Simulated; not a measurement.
# C7H4FNO: harmonic frequencies at the relaxed geometry from a Python script

At which frequencies does C7H4FNO vibrate? A script is to give harmonic frequencies at the relaxed geometry; the system is C7H4FNO. SMILES: N=C1C=CC=C(F)C1=C=O.

All numbers are computed with the Python package of the program. Level of theory: B3LYP/6-31G*.

### 1 The system

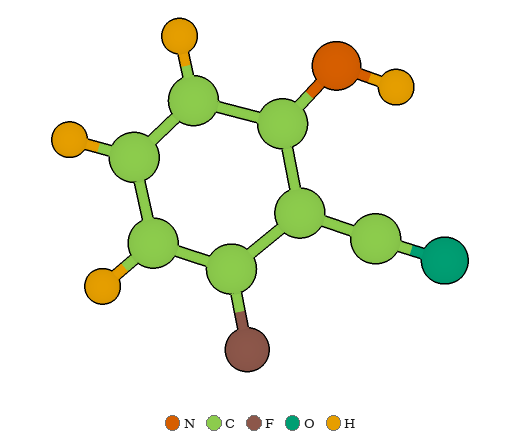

The starting structure, viewed from a chosen angle; nitrogen orange, carbon green, fluorine brown, oxygen teal, hydrogen amber.

The script holds or builds the structure itself.

### 2 The script

Contents of c7h4fno.py:

```python
"""Harmonic frequencies of C7H4FNO at its relaxed geometry."""

import argparse
import itertools

import dft as az
from ase.data import atomic_numbers, covalent_radii
import numpy as np

parser = argparse.ArgumentParser(description="Harmonic frequencies of C7H4FNO at its relaxed geometry.")
parser.add_argument("--basis-set", default="6-31G*", help="Gaussian basis set")
parser.add_argument("--functional", default="B3LYP", help="exchange-correlation functional")
args = parser.parse_args()

geometry_ang = [
    ("N", (-1.1721, -2.1013, -0.3385)),
    ("C", (-0.4448, -1.0493, -0.1455)),
    ("C", (1.0164, -1.2454, 0.0854)),
    ("C", (1.8309, -0.201, 0.2923)),
    ("C", (1.3431, 1.1573, 0.303)),
    ("C", (0.0461, 1.4213, 0.1041)),
    ("F", (-0.3796, 2.7019, 0.1199)),
    ("C", (-0.9144, 0.3702, -0.1277)),
    ("C", (-2.1701, 0.6353, -0.3196)),
    ("O", (-3.3132, 0.8502, -0.496)),
    ("H", (-2.1626, -1.8761, -0.4887)),
    ("H", (1.3783, -2.2677, 0.0765)),
    ("H", (2.8931, -0.3588, 0.4592)),
    ("H", (2.049, 1.9635, 0.4756)),
]
system = az.Crystal.molecule()
for symbol, xyz in geometry_ang:
    system = system.atom(symbol, xyz)

model = (
    system.calculation()
    .basis(gaussian=args.basis_set)
    .functional(args.functional)
)
symbols = [site.symbol for site in system.cartesian_sites]
start = np.array([site.position_ang for site in system.cartesian_sites], dtype=float)
summary = model.relax(force_tolerance=0.003).run(threads=1, pin="off").report
end = np.array(summary["positions_ang"])

# pairs closer than 1.2 times the sum of covalent radii, before or after
radius = [covalent_radii[atomic_numbers[s]] for s in symbols]
span = lambda where, i, j: np.linalg.norm(where[i] - where[j])
bonded = [(i, j) for i, j in itertools.combinations(range(len(symbols)), 2) if min(span(start, i, j), span(end, i, j)) < 1.2 * (radius[i] + radius[j])]
print("pair        before    after (A)")
for i, j in bonded:
    print(f"{symbols[i]}{i}-{symbols[j]}{j}".ljust(10), f"{span(start, i, j):8.4f} {span(end, i, j):8.4f}")

# same settings at the minimum
minimum = az.Crystal.molecule()
for symbol, place in zip(symbols, end):
    minimum = minimum.atom(symbol, place.tolist())
vibrating = (
    minimum.calculation()
    .basis(gaussian=args.basis_set)
    .functional(args.functional)
    .phonons(temperatures=(100, 500, 100))
)
vib = vibrating.run(threads=1, pin="off").report["vibrations"]
sums = vib["harmonic_sums"]
modes = [m["omega_inv_cm"] for m in sums["modes_at_gamma"] if m["rigid_motion"] == "no"]
print("frequencies (1/cm):", " ".join(f"{w:.0f}" for w in modes))
print("imaginary modes:", sum(w < 0 for w in modes), " zero-point energy:", round(sums["zero_point_energy_ev"], 4), "eV")
print("T (K)   F_vib (eV)   S_vib (meV/K)   C_vib (meV/K)")
for row in zip(sums["temperatures_k"], sums["vibrational_free_energy_ev"], vib["entropy_ev_per_k"], vib["heat_capacity_ev_per_k"]):
    print(f"{row[0]:6.1f} {row[1]:11.4f} {1000 * row[2]:13.4f} {1000 * row[3]:15.4f}")
```

### 3 What the engine is handed

The engine receives this input (first run):

```yaml
crystal:
  periodic: [false, false, false]
  atoms:
    - { symbol: "N", position_ang: [-1.1721, -2.1013, -0.3385] }
    - { symbol: C, position_ang: [-0.4448, -1.0493, -0.1455] }
    - { symbol: C, position_ang: [1.0164, -1.2454, 0.0854] }
    - { symbol: C, position_ang: [1.8309, -0.201, 0.2923] }
    - { symbol: C, position_ang: [1.3431, 1.1573, 0.303] }
    - { symbol: C, position_ang: [0.0461, 1.4213, 0.1041] }
    - { symbol: F, position_ang: [-0.3796, 2.7019, 0.1199] }
    - { symbol: C, position_ang: [-0.9144, 0.3702, -0.1277] }
    - { symbol: C, position_ang: [-2.1701, 0.6353, -0.3196] }
    - { symbol: O, position_ang: [-3.3132, 0.8502, -0.496] }
    - { symbol: H, position_ang: [-2.1626, -1.8761, -0.4887] }
    - { symbol: H, position_ang: [1.3783, -2.2677, 0.0765] }
    - { symbol: H, position_ang: [2.8931, -0.3588, 0.4592] }
    - { symbol: H, position_ang: [2.049, 1.9635, 0.4756] }
basis:
  gaussian:
    orbitals: "6-31G*"
hamiltonian:
  xc: b3lyp
relax:
  f_tol: 0.003
```

### 4 Running it

Launch:

```console
$ python c7h4fno.py
```

What it wrote:

```text
pair        before    after (A)
N0-C1        1.2934   1.2899
N0-H10       1.0268   1.0249
C1-C2        1.4923   1.4618
C1-C7        1.4953   1.5051
C2-C3        1.3405   1.3551
C2-H11       1.0845   1.0847
C3-C4        1.4433   1.4474
C3-H12       1.0867   1.0863
C4-C5        1.3385   1.3456
C4-H13       1.0854   1.0835
C5-F6        1.3496   1.3495
C5-C7        1.4426   1.4490
C7-C8        1.2976   1.3371
C8-O9        1.1764   1.1615
frequencies (1/cm): 60 126 193 232 305 425 428 465 516 521 578 623 669 697 796 807 838 868 993 1012 1035 1144 1191 1280 1306 1335 1431 1453 1612 1632 1724 2214 3200 3228 3240 3423
imaginary modes: 0  zero-point energy: 2.5791 eV
T (K)   F_vib (eV)   S_vib (meV/K)   C_vib (meV/K)
 100.0      2.5719        0.1925          0.2796
 200.0      2.5376        0.5019          0.6680
 300.0      2.4703        0.8482          1.0601
 400.0      2.3678        1.2010          1.3985
 500.0      2.2304        1.5437          1.6726
```

Run time: 19 min. Hardware: 1 thread of Arm Neoverse V1, shared host; peak memory 0.56 GiB.

### 5 Inputs of later runs

The engine's inputs for the other runs:

Run 2, against run 1:

```diff
@@ -4,14 +4,14 @@
-    - { symbol: "N", position_ang: [-1.1721, -2.1013, -0.3385] }
-    - { symbol: C, position_ang: [-0.4448, -1.0493, -0.1455] }
-    - { symbol: C, position_ang: [1.0164, -1.2454, 0.0854] }
-    - { symbol: C, position_ang: [1.8309, -0.201, 0.2923] }
-    - { symbol: C, position_ang: [1.3431, 1.1573, 0.303] }
-    - { symbol: C, position_ang: [0.0461, 1.4213, 0.1041] }
-    - { symbol: F, position_ang: [-0.3796, 2.7019, 0.1199] }
-    - { symbol: C, position_ang: [-0.9144, 0.3702, -0.1277] }
-    - { symbol: C, position_ang: [-2.1701, 0.6353, -0.3196] }
-    - { symbol: O, position_ang: [-3.3132, 0.8502, -0.496] }
-    - { symbol: H, position_ang: [-2.1626, -1.8761, -0.4887] }
-    - { symbol: H, position_ang: [1.3783, -2.2677, 0.0765] }
-    - { symbol: H, position_ang: [2.8931, -0.3588, 0.4592] }
-    - { symbol: H, position_ang: [2.049, 1.9635, 0.4756] }
+    - { symbol: "N", position_ang: [-1.1677835840455368, -2.1302893670435137, -0.3396958821056414] }
+    - { symbol: C, position_ang: [-0.4400219802387201, -1.0829288677272078, -0.1470184803950582] }
+    - { symbol: C, position_ang: [0.9951767597635456, -1.239710719765679, 0.08220648809679797] }
+    - { symbol: C, position_ang: [1.8299239947703787, -0.19326203356572982, 0.2927226511314101] }
+    - { symbol: C, position_ang: [1.3760626626636705, 1.1810529202237212, 0.3100940290588628] }
+    - { symbol: C, position_ang: [0.06715206477978437, 1.418650262289026, 0.10744967042527818] }
+    - { symbol: F, position_ang: [-0.44759692433515724, 2.6661699307455415, 0.10607237300717967] }
+    - { symbol: C, position_ang: [-0.8878654091969865, 0.3538464160358181, -0.12439679101590369] }
+    - { symbol: C, position_ang: [-2.1722691944809145, 0.6716389775460534, -0.31746611887125487] }
+    - { symbol: O, position_ang: [-3.2988290865891186, 0.8954310404685565, -0.49052963139711564] }
+    - { symbol: H, position_ang: [-2.1557429686299336, -1.9021568976502337, -0.489324712821146] }
+    - { symbol: H, position_ang: [1.3527240084649632, -2.263716091144942, 0.07246767796174926] }
+    - { symbol: H, position_ang: [2.887839998039896, -0.3774886738782808, 0.4570457615200055] }
+    - { symbol: H, position_ang: [2.061329659034128, 2.0028631034668694, 0.48037296540483637] }
@@ -23,2 +23,5 @@
-relax:
-  f_tol: 0.003
+phonons:
+  temperatures:
+    t_min: 100.0
+    t_max: 500.0
+    t_step: 100.0
```

### 6 Run by run

One row for each of the 2 runs:

```tsv
run	kind of run	energy from run 2 (eV)	SCF cycles in all	CPU time (s)
1	relaxation	0.0000	83	140
2	phonons	0.0000	525	970
```

### 7 The relaxation of run 1, step by step

The steps of the relaxation:

```
step  E - E(step 1) (eV)  largest force component (eV/Å)
   1              0.0000                          3.4061
   2             -0.1021                          0.7900
   3             -0.1207                          0.1285
   4             -0.1217                          0.0645
   5             -0.1218                          0.0627
   6             -0.1219                          0.0078
   7             -0.1219                          0.0035
   8             -0.1219                          0.0028
```

Step 1 is the start.

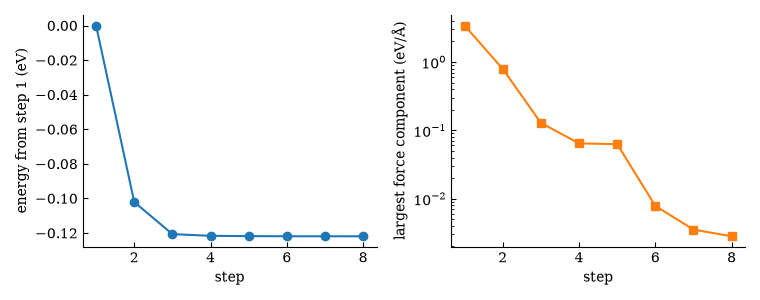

Energy and largest force along the relaxation.

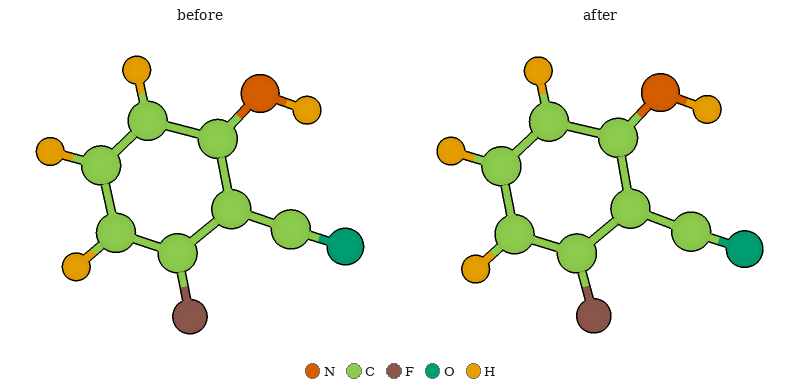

The structure before (left) and after (right) the relaxation, drawn at the same scale.

Before: Bond lengths: N1–C2 1.293 Å, C2–C3 1.492 Å, C3–C4 1.341 Å, C4–C5 1.443 Å, C5–C6 1.338 Å, C6–F7 1.350 Å, C2–C8 1.495 Å, C6–C8 1.443 Å, C8–C9 1.298 Å, C9–O10 1.176 Å, N1–H11 1.027 Å, C3–H12 1.085 Å, C4–H13 1.087 Å, C5–H14 1.085 Å. Angles (14 of 20 angles, heavy atoms first): N1–C2–C3 117.8°, N1–C2–C8 126.7°, C3–C2–C8 115.5°, C2–C3–C4 121.1°, C3–C4–C5 121.9°, C4–C5–C6 120.8°, C5–C6–F7 119.4°, C5–C6–C8 121.7°, F7–C6–C8 118.9°, C2–C8–C6 119.0°, C2–C8–C9 119.7°, C6–C8–C9 121.3°, C8–C9–O10 178.7°, C2–N1–H11 112.7°.

After: Bond lengths: N1–C2 1.290 Å, C2–C3 1.462 Å, C3–C4 1.355 Å, C4–C5 1.447 Å, C5–C6 1.346 Å, C6–F7 1.350 Å, C2–C8 1.505 Å, C6–C8 1.449 Å, C8–C9 1.337 Å, C9–O10 1.162 Å, N1–H11 1.025 Å, C3–H12 1.085 Å, C4–H13 1.086 Å, C5–H14 1.083 Å. Angles (14 of 20 angles, heavy atoms first): N1–C2–C3 119.4°, N1–C2–C8 127.6°, C3–C2–C8 113.1°, C2–C3–C4 123.1°, C3–C4–C5 122.8°, C4–C5–C6 118.1°, C5–C6–F7 122.3°, C5–C6–C8 122.4°, F7–C6–C8 115.3°, C2–C8–C6 120.5°, C2–C8–C9 120.7°, C6–C8–C9 118.8°, C8–C9–O10 177.4°, C2–N1–H11 112.6°.

### 8 Vibrations

Frequencies (cm⁻¹; negative: imaginary): 60, 126, 193, 232, 305, 425, 428, 465, 516, 521, 578, 623, 669, 697, 796, 807, 838, 868, 993, 1012, 1035, 1144, 1191, 1280, 1306, 1335, 1431, 1453, 1612, 1632, 1724, 2214, 3200, 3228, 3240, 3423.

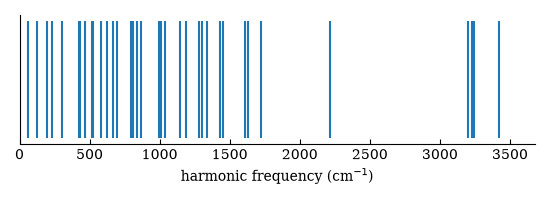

The harmonic frequencies as lines of equal height (no intensities).

### 9 Outcome

```
                             quantity        value
                        runs compared            2
     moves of the relaxation of run 1            7
               energy gained in run 1     0.122 eV
last largest force component of run 1  0.0028 eV/Å
                    highest frequency    3423 cm⁻¹
                      imaginary modes            0
                    zero-point energy     2.579 eV
```

In CPU time, run 2 (phonons) cost about 6.8 times as much as run 1 (relaxation). Run 1: After 7 moves the largest shift is 0.078 Å, of atom 7 (F). All frequencies are real, so the geometry is a minimum. The values are harmonic; measured fundamentals also hold anharmonic shifts, mostly downward for stretches. What to keep in mind:
- The frequencies are harmonic and unscaled, in a modest basis.
- b3lyp holds the VWN-RPA fit, as in Gaussian; the form of ORCA and Turbomole is b3lyp5.
